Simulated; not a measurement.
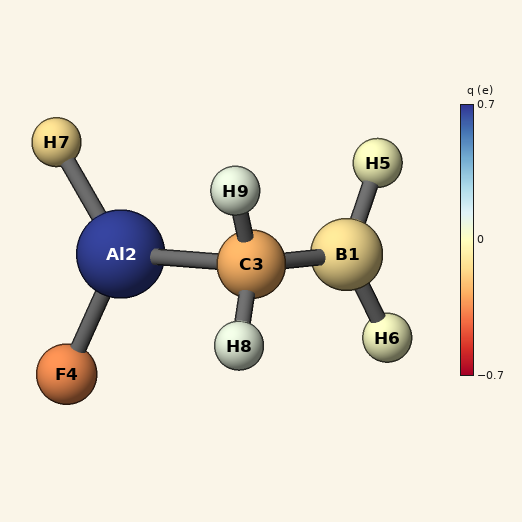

Atoms are coloured by their Mulliken charges. The computed structure is the end point of a PBE-D4/def2-SVP optimisation. No frequency run is at hand to confirm it as a minimum. Level of theory: RKS PBE-D4/def2-SVP.

Which atom carries the highest charge (most positive or least negative)?

Answer. Al2 (0.67 e).

And the lowest?

Answer. F4 (−0.34 e).

List the Mulliken charges.

| atom | value (e) |
| --- | --- |
| B1 | −0.13 |
| Al2 | 0.67 |
| C3 | −0.26 |
| F4 | −0.34 |
| H5 | 0.00 |
| H6 | 0.01 |
| H7 | −0.13 |
| H8 | 0.09 |
| H9 | 0.08 |

Mulliken values depend strongly on the basis set and can even reverse the polarity of a bond.

Run time: a run of the calculation behind this (9 atoms in its input) took 37 s of wall time on 2 threads of Arm Neoverse V2. The host was shared with other jobs. The program was a development build.
